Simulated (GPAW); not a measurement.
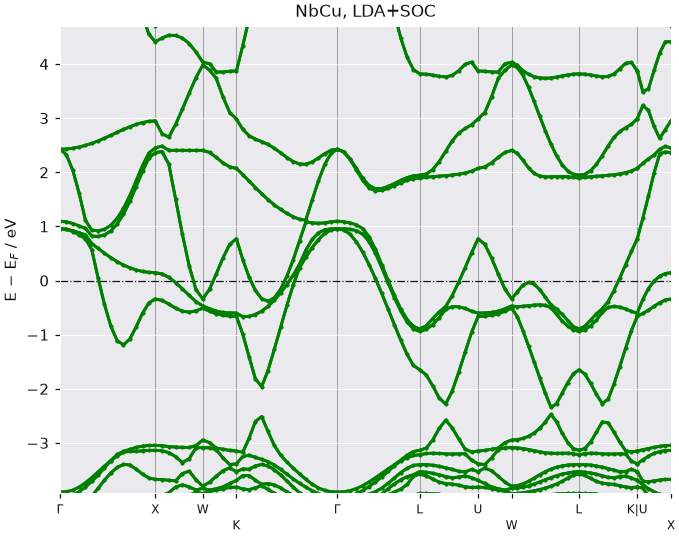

Band structure. Energies are counted from the Fermi level.

**What lattice type does the k path imply?**

A face-centred cubic lattice: the path Γ–X–W–K–Γ–L–U–W–L–K|U–X runs through the special points of its Brillouin zone.

System: rocksalt NbCu, space group Fm-3m, 2 atoms in the primitive cell; cubic a = 5.124 Å.

GPAW; LDA, the program's PAW data sets (release 1.2.1) made for this functional, spin-orbit coupling, no magnetisation, 9×9×9 k mesh, 600 eV cutoff, Fermi-Dirac smearing of 0.05 eV.

**Is there a gap at the Fermi level?**

A metal: 6 spinor bands cross the Fermi level along this path (the two partners of a degenerate pair count as two).

**Which levels at Γ lie nearest to the Fermi level?**

At Γ the nearest levels lie 3.91 eV below and 0.96 eV above the Fermi level.

Spin-orbit coupling was added after a scalar SCF, so levels and gaps hold it while energy, forces, pressure and moments don't. This program's spin-orbit splittings come out too wide for heavy elements. The cell is at −10 GPa in this functional. The cell was built by a generator and needn't be a form met in nature. Bands are joined in order of energy, so crossings between the computed points show as kinks or gaps.

Time and hardware: the LDA band structure behind this (2 atoms in its input) needed 84 s (wall time) on one thread of Intel Xeon Platinum 8488C (Sapphire Rapids). The host was shared with other jobs.
